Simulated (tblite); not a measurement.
Geometry relaxation of C₅H₇NO

- system: C₅H₇NO, SMILES N#CCCCC=O
- method: GFN2-xTB geometry optimisation, gas phase (tblite 0.8.0)

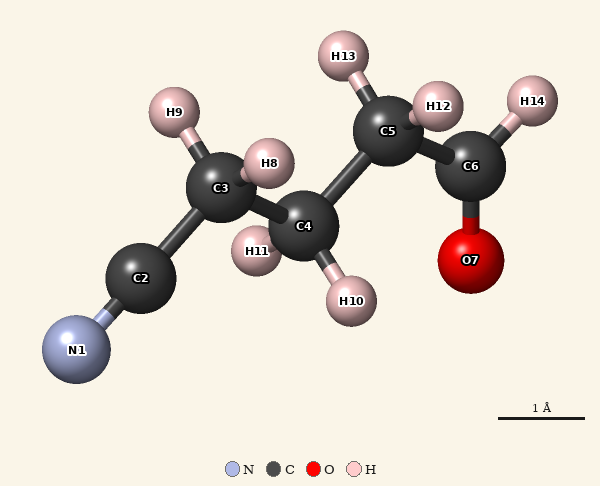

*The starting structure (ball-and-stick view, seen at a tilt; atoms are numbered from 1 in the order of the input).*

Bond lengths as drawn: C–C 1.46 to 1.54 Å, C–H 1.09 to 1.10 Å, C–N 1.17 Å and C–O 1.23 Å.

### Input file
```
{"job": {"xc": "GFN2-xTB", "basis": "xTB", "kind": "relax"}, "charge": 0, "multiplicity": 1}
N      3.694100     0.683000    -0.585500
C      2.672100     0.130800    -0.469300
C      1.417200    -0.599700    -0.296900
C      0.216900     0.367500    -0.334500
C     -1.102700    -0.391500    -0.153000
C     -2.301600     0.531900    -0.184800
O     -2.229200     1.752300    -0.320600
H      1.426500    -1.144000     0.650700
H      1.312400    -1.339300    -1.101600
H      0.317400     1.105600     0.476700
H      0.206100     0.918200    -1.272000
H     -1.122500    -0.932100     0.794500
H     -1.237500    -1.116300    -0.958300
H     -3.270100     0.033100    -0.068300
```

The first line tells a small driver script what to run in tblite; the rest is the geometry in Å.

Machine: 1 CPU thread, shared host.

Run as:
```bash
OMP_NUM_THREADS=1 python <driver script> task.json out
```

### What the program printed
```
step      E/eV     max force
  0    -576.73393    3.075
  1    -576.56161    9.033
  2    -576.80679    1.925
  3    -576.79292    2.381
  4    -576.83486    0.268
  5    -576.83799    0.162
  6    -576.84146    0.218
  7    -576.84255    0.111
  8    -576.84300    0.057
  9    -576.84326    0.058
 10    -576.84338    0.034
 11    -576.84338    0.034
 12    -576.84341    0.043
 13    -576.84345    0.033
 14    -576.84349    0.072
 15    -576.84356    0.019
 16    -576.84359    0.028
 17    -576.84366    0.037
 18    -576.84370    0.029
 19    -576.84375    0.020
 20    -576.84378    0.018
 21    -576.84380    0.013
 22    -576.84381    0.008
 23    -576.84382    0.009
 24    -576.84383    0.009
 25    -576.84383    0.005
 26    -576.84384    0.004
```

### Trajectory as extended XYZ (Å, eV, eV/Å), 8 of the 12 frames kept, from step=0 to step=26
```
14
Properties=species:S:1:pos:R:3:forces:R:3 step=0 energy=-576.73393
N     3.6941    0.6830   -0.5855   -2.7310  -1.3870   0.2680
C     2.6721    0.1308   -0.4693    2.0430   0.8120  -0.0970
C     1.4172   -0.5997   -0.2969    0.1520   0.4620  -0.2980
C     0.2169    0.3675   -0.3345    0.0730  -0.0560   0.5050
C    -1.1027   -0.3915   -0.1530   -0.1480   0.4600  -0.2070
C    -2.3016    0.5319   -0.1848    0.7220   2.3190  -0.2150
O    -2.2292    1.7523   -0.3206   -0.2160  -2.4160   0.2530
H     1.4265   -1.1440    0.6507    0.1640   0.0960   0.0440
H     1.3124   -1.3393   -1.1016    0.1580   0.1280   0.0240
H     0.3174    1.1056    0.4767   -0.0300  -0.1760  -0.2170
H     0.2061    0.9182   -1.2720   -0.0380  -0.0060  -0.0950
H    -1.1225   -0.9321    0.7945    0.0040  -0.0410   0.0290
H    -1.2375   -1.1163   -0.9583   -0.0200  -0.1060  -0.0010
H    -3.2701    0.0331   -0.0683   -0.1340  -0.0910   0.0070
14
Properties=species:S:1:pos:R:3:forces:R:3 step=4 energy=-576.83486
N     3.6687    0.6723   -0.5841   -0.2510  -0.0950   0.0080
C     2.6726    0.1218   -0.4651   -0.0740  -0.1500   0.0640
C     1.4203   -0.5900   -0.3015   -0.0740   0.0110  -0.0010
C     0.2193    0.3670   -0.3275    0.0120   0.0110   0.0120
C    -1.1037   -0.3826   -0.1567    0.0470   0.0310  -0.0290
C    -2.2901    0.5450   -0.1848    0.0600   0.2020  -0.0080
O    -2.2320    1.7354   -0.3191   -0.0260  -0.2120   0.0230
H     1.4334   -1.1380    0.6487    0.1300   0.1110  -0.0290
H     1.3186   -1.3334   -1.1011    0.1110   0.1020  -0.0250
H     0.3170    1.1026    0.4733    0.0070   0.0010   0.0030
H     0.2050    0.9164   -1.2716   -0.0170  -0.0280   0.0160
H    -1.1233   -0.9310    0.7921   -0.0190   0.0400  -0.0620
H    -1.2384   -1.1177   -0.9570   -0.0130   0.0050   0.0330
H    -3.2682    0.0317   -0.0685    0.1070  -0.0270  -0.0020
14
Properties=species:S:1:pos:R:3:forces:R:3 step=7 energy=-576.84255
N     3.6525    0.6668   -0.5839    0.0230   0.0150  -0.0060
C     2.6633    0.1090   -0.4599   -0.0410   0.0160  -0.0010
C     1.4136   -0.5902   -0.3013   -0.0320  -0.0450   0.0150
C     0.2196    0.3682   -0.3267   -0.0190   0.0110  -0.0030
C    -1.1006   -0.3798   -0.1589   -0.0120   0.0040  -0.0010
C    -2.2853    0.5468   -0.1843    0.0030  -0.0650  -0.0080
O    -2.2333    1.7336   -0.3188    0.0070   0.1110  -0.0060
H     1.4439   -1.1299    0.6484    0.0130  -0.0210   0.0680
H     1.3275   -1.3261   -1.1048    0.0050  -0.0170  -0.0600
H     0.3178    1.1031    0.4738    0.0090   0.0160   0.0120
H     0.2037    0.9145   -1.2709    0.0020   0.0140  -0.0200
H    -1.1249   -0.9277    0.7877   -0.0020   0.0070   0.0130
H    -1.2395   -1.1173   -0.9549    0.0020   0.0020  -0.0130
H    -3.2591    0.0284   -0.0684    0.0410  -0.0470   0.0100
14
Properties=species:S:1:pos:R:3:forces:R:3 step=11 energy=-576.84338
N     3.6497    0.6662   -0.5842   -0.0160   0.0010  -0.0010
C     2.6599    0.1091   -0.4593   -0.0020   0.0160  -0.0030
C     1.4111   -0.5934   -0.3002    0.0130  -0.0040   0.0020
C     0.2188    0.3689   -0.3267    0.0130  -0.0100   0.0000
C    -1.1010   -0.3789   -0.1594    0.0030   0.0070  -0.0020
C    -2.2842    0.5478   -0.1854    0.0020   0.0340  -0.0040
O    -2.2334    1.7361   -0.3186   -0.0090  -0.0280   0.0050
H     1.4462   -1.1303    0.6529   -0.0140  -0.0140  -0.0050
H     1.3290   -1.3260   -1.1092   -0.0100  -0.0030   0.0110
H     0.3186    1.1041    0.4744    0.0040  -0.0050  -0.0100
H     0.2038    0.9151   -1.2720    0.0080  -0.0020   0.0060
H    -1.1254   -0.9264    0.7878   -0.0050   0.0120   0.0010
H    -1.2393   -1.1169   -0.9556    0.0030   0.0090  -0.0030
H    -3.2545    0.0242   -0.0676    0.0100  -0.0140   0.0030
14
Properties=species:S:1:pos:R:3:forces:R:3 step=14 energy=-576.84349
N     3.6485    0.6671   -0.5844    0.0400   0.0410  -0.0100
C     2.6589    0.1107   -0.4596   -0.0320  -0.0330   0.0100
C     1.4123   -0.5940   -0.2998   -0.0280  -0.0070   0.0030
C     0.2203    0.3677   -0.3268   -0.0150   0.0140  -0.0010
C    -1.1005   -0.3779   -0.1597    0.0070  -0.0030   0.0000
C    -2.2840    0.5478   -0.1854    0.0110   0.0710  -0.0090
O    -2.2345    1.7367   -0.3185   -0.0130  -0.0630   0.0090
H     1.4443   -1.1323    0.6523    0.0040  -0.0090   0.0080
H     1.3277   -1.3265   -1.1079    0.0030  -0.0110  -0.0100
H     0.3192    1.1036    0.4732    0.0100   0.0050   0.0100
H     0.2050    0.9148   -1.2712    0.0110  -0.0030  -0.0090
H    -1.1260   -0.9247    0.7879   -0.0020   0.0050   0.0010
H    -1.2390   -1.1156   -0.9560    0.0010   0.0020  -0.0030
H    -3.2529    0.0223   -0.0672    0.0020  -0.0080   0.0020
14
Properties=species:S:1:pos:R:3:forces:R:3 step=18 energy=-576.84370
N     3.6462    0.6706   -0.5854   -0.0290  -0.0040   0.0020
C     2.6584    0.1102   -0.4589    0.0000  -0.0120   0.0030
C     1.4111   -0.5957   -0.2991    0.0150  -0.0050  -0.0020
C     0.2207    0.3683   -0.3268    0.0150   0.0000   0.0000
C    -1.0997   -0.3766   -0.1602   -0.0030   0.0070  -0.0010
C    -2.2834    0.5488   -0.1857   -0.0120  -0.0260   0.0040
O    -2.2373    1.7367   -0.3180   -0.0030   0.0220  -0.0030
H     1.4428   -1.1355    0.6526    0.0030   0.0070  -0.0040
H     1.3268   -1.3286   -1.1078    0.0040   0.0050   0.0010
H     0.3215    1.1039    0.4734    0.0040   0.0040   0.0020
H     0.2081    0.9142   -1.2720    0.0040   0.0020  -0.0030
H    -1.1269   -0.9222    0.7881    0.0040  -0.0010  -0.0030
H    -1.2384   -1.1139   -0.9568    0.0020   0.0000   0.0030
H    -3.2505    0.0193   -0.0664   -0.0040   0.0020   0.0000
14
Properties=species:S:1:pos:R:3:forces:R:3 step=21 energy=-576.84380
N     3.6421    0.6735   -0.5861    0.0060   0.0060   0.0010
C     2.6575    0.1082   -0.4581   -0.0070  -0.0030  -0.0020
C     1.4111   -0.5976   -0.2987   -0.0040  -0.0030   0.0010
C     0.2224    0.3688   -0.3268    0.0000  -0.0040  -0.0010
C    -1.0992   -0.3749   -0.1606    0.0030   0.0010   0.0010
C    -2.2839    0.5489   -0.1858   -0.0010   0.0100   0.0000
O    -2.2401    1.7373   -0.3177   -0.0040  -0.0100   0.0000
H     1.4419   -1.1375    0.6527    0.0010   0.0010   0.0040
H     1.3265   -1.3297   -1.1078    0.0000   0.0000  -0.0020
H     0.3239    1.1044    0.4737    0.0040  -0.0030  -0.0080
H     0.2112    0.9139   -1.2728    0.0030   0.0020   0.0070
H    -1.1270   -0.9203    0.7878    0.0070  -0.0020  -0.0040
H    -1.2376   -1.1126   -0.9571    0.0030   0.0010   0.0040
H    -3.2494    0.0171   -0.0658   -0.0120   0.0040  -0.0010
14
Properties=species:S:1:pos:R:3:forces:R:3 step=26 energy=-576.84384
N     3.6409    0.6746   -0.5859   -0.0010   0.0000   0.0010
C     2.6571    0.1078   -0.4582   -0.0010   0.0010   0.0000
C     1.4109   -0.5987   -0.2986    0.0020   0.0010  -0.0010
C     0.2228    0.3686   -0.3269    0.0010   0.0010   0.0000
C    -1.0991   -0.3742   -0.1605   -0.0010  -0.0010   0.0000
C    -2.2847    0.5489   -0.1856   -0.0010  -0.0020   0.0000
O    -2.2415    1.7372   -0.3178    0.0000   0.0020  -0.0010
H     1.4418   -1.1379    0.6533    0.0000   0.0000  -0.0030
H     1.3265   -1.3303   -1.1081    0.0000  -0.0020   0.0030
H     0.3254    1.1044    0.4730    0.0020   0.0000   0.0030
H     0.2126    0.9142   -1.2723    0.0000   0.0000  -0.0020
H    -1.1257   -0.9203    0.7873    0.0010  -0.0010   0.0020
H    -1.2370   -1.1121   -0.9567   -0.0010   0.0000  -0.0020
H    -3.2507    0.0175   -0.0659    0.0000   0.0000   0.0000
```

### Results in brief

| quantity | value |
| --- | --- |
| outcome | converged |
| total energy | −576.8438 eV |
| peak memory | 0.19 GiB |

The GFN2-xTB geometry optimisation behind this (14 atoms in its input) took 0.1 s on one thread of Arm Neoverse V2. The machine was shared with other jobs.
